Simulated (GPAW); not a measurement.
YSb (honeycomb monolayer), treated twice.

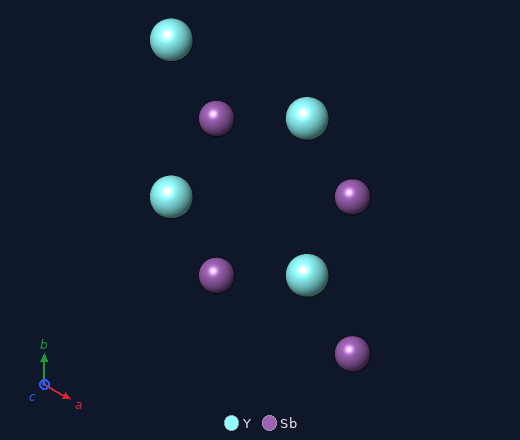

The structure (yttrium light teal, antimony purple). 2×2×1 cells are drawn.

The cell holds 2 atoms: 1 Y and 1 Sb. Its edges and angles: a = 5.052 Å, b = 5.052 Å, c = 11.400 Å, α = 90.0°, β = 90.0°, γ = 120.0°. Vacuum lies along c.

```xyz
2
Lattice="5.0517 0.0000 0.0000 -2.5258 4.3749 0.0000 0.0000 0.0000 11.4000" Properties=species:S:1:pos:R:3
Y     0.0000    2.9166    5.6969
Sb    2.5258    1.4583    5.7013
```

The structure was relaxed with PBE. The runs that relaxed it are not among those shown. Spin-orbit coupling is left out unless a run names it.

The first (GPAW, one-shot HSE06 on PBE, PAW, 6×6×1 mesh, static) moved the gap on the mesh from 1.68 eV to 2.54 eV.

Question: What gap does the second give (GPAW, G0W0 on PBE, PAW, 6×6×1 mesh, 123 bands, screening to 36 eV, full frequency, Hilbert transform)?

2.81 eV, that is +0.26 eV from the first. The hybrid holds a fixed share of exchange, while G0W0 computes the screening of this system.

These stock PAW sets were not made for GW.

In the G0W0 run levels were corrected at 2 k points alone, so a gap called «on the mesh» is the least over those, and an edge elsewhere would be missed.

Wall times in the study that this comes from, which may hold more runs than are used here (GPAW, YSb, 2 atoms, cutoff 450 eV), all on 8 MPI ranks of Arm Neoverse V2, shared host:

| run | level | k-mesh | bands | screening cutoff | frequencies | wall time |
| --- | --- | --- | --- | --- | --- | --- |
| SCF | PBE | 9×9×1 | – | – | – | 5.3 s |
| states at fixed density | PBE | 6×6×1 | 275 | – | – | 68 s |
| G0W0 | PBE | 6×6×1 | 123 | 36 eV | full frequency | 29 s |
| hybrid levels | HSE06 on PBE | 6×6×1 | – | – | – | 2.6 s |

Each time is that of one step. Some steps read the files of earlier runs, which need not all be listed here.

[Paths, hosts, dates, memory and timing lines, banners, echoed tables and standing remarks are left out of the program output.]

[Logs are printed without paths, hosts, clocks, repeated set-up lines and the standing remarks that a program may print on its own settings, such as how far it seeks lower states.]

[Runs of the session that timed out or met a known fault of the program may be left out.]

[Hosts, paths, dates, database ids (printed as entryN), source tags and the programs' standing remarks are cut or masked in the printed files.]
